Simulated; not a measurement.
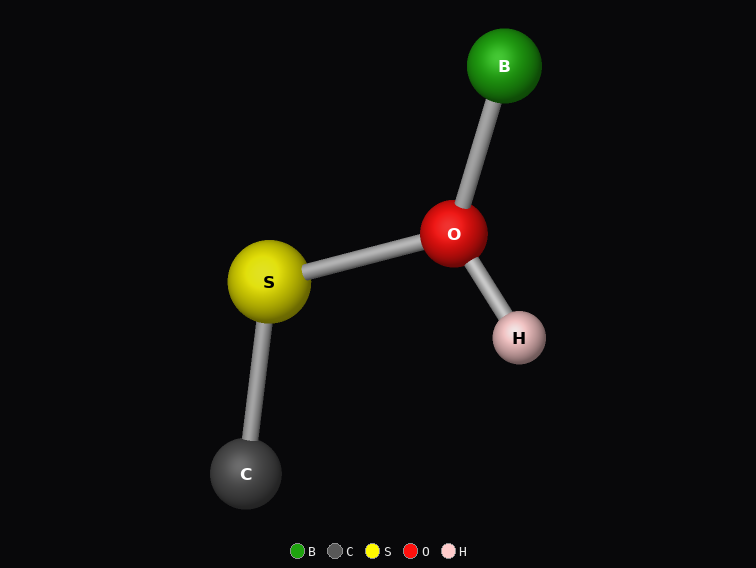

The structure as it stands in the input.

Input:

```yaml
crystal:
  periodic: [false, false, false]
  atoms:
    - {symbol: B, position_ang: [-0.943137, 1.959319, -2.214213]}
    - {symbol: C, position_ang: [-0.096252, -0.664499, 0.791456]}
    - {symbol: S, position_ang: [-0.856025, -0.244466, -0.473935]}
    - {symbol: O, position_ang: [-0.282689, 1.136888, -1.147717]}
    - {symbol: H, position_ang: [0.470289, 1.453080, -0.623463]}
basis:
  gaussian: {orbitals: def2-SVP}
hamiltonian: {xc: pbe, dispersion: d4}
relax: {f_tol: 0.03, max_steps: 250}
```

It was started with:

```sh
dft run in.yaml --threads 2 --pin off --events-out ev --progress --plain --max-ram 4352MiB
```

Output (its end):

```
mean field -14593.10758183 eV, -536.2868120688 hartree, gradient 1.4e-5 eV, S^2 0.000000; 3 other end points of the search recorded, 0 dependent functions left out
the calculation of the forces begins
reference -14593.10760874 eV, -536.2868130574 hartree; 18, 18 occupied and 47, 47 virtual orbitals, 718 factors
Total energy: -14593.19087218 eV, -536.2898729327 hartree
Atom 0 at    -0.655626     2.454580    -2.227876 Å, force     0.007410    -0.003068     0.007031 eV/Å
Atom 1 at    -0.252633    -0.311910     0.102778 Å, force    -0.000946     0.002798    -0.000941 eV/Å
Atom 2 at    -1.017752    -1.561177     0.576539 Å, force    -0.000295    -0.001737     0.000543 eV/Å
Atom 3 at     0.138575     1.948217    -1.356713 Å, force    -0.011500    -0.013099     0.003624 eV/Å
Atom 4 at     0.079622     1.110611    -0.762600 Å, force     0.005331     0.015106    -0.010257 eV/Å
Dipole moment:    -0.008609    -1.064710     0.797705 e Å
```

Time and hardware: the run behind this (5 atoms in its input) needed 19 s of wall time on 2 threads of Arm Neoverse V2. The host was shared with other jobs. The program was a development build.
